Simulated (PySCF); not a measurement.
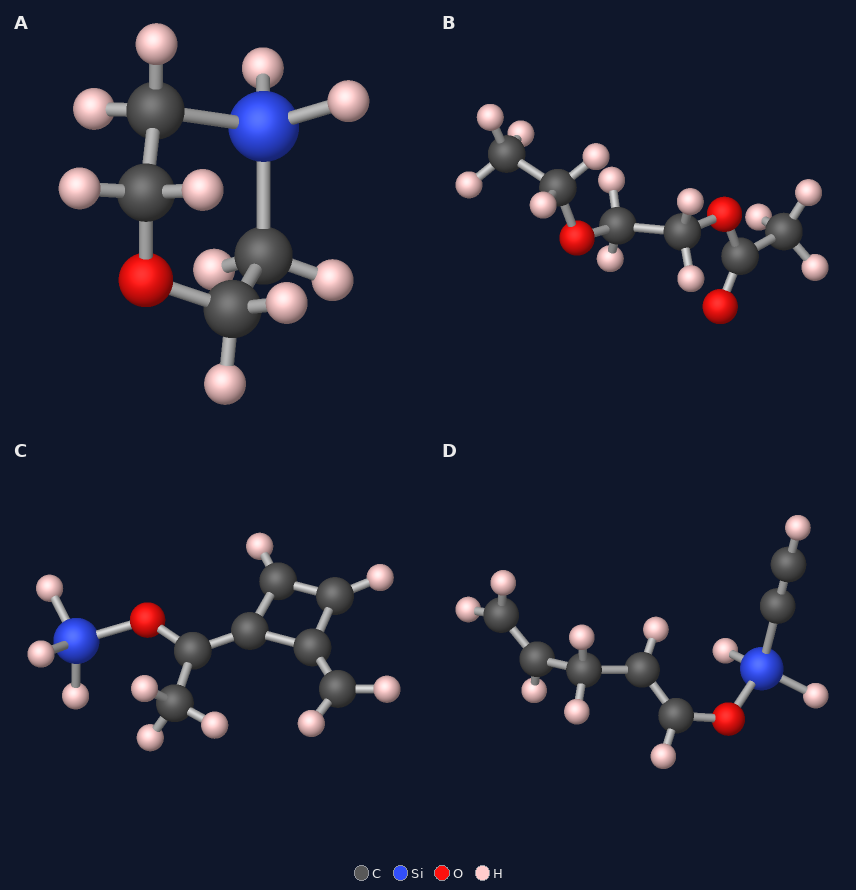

Source: calculation with PySCF.

**Which panel belongs to which SMILES?**
(1) CCOCCOC(C)=O
(2) C1C[SiH2]CCO1
(3) C=C1C=C/C1=C(/C)O[SiH3]
(4) C#C[SiH2]O/C=C/CC=C

A is (2), B is (1), C is (3), D is (4).

Cost: 4 timed runs behind this (inputs of 16 to 21 atoms) took 84 s to 9.1 min of wall time each, on one thread (processor not recorded).
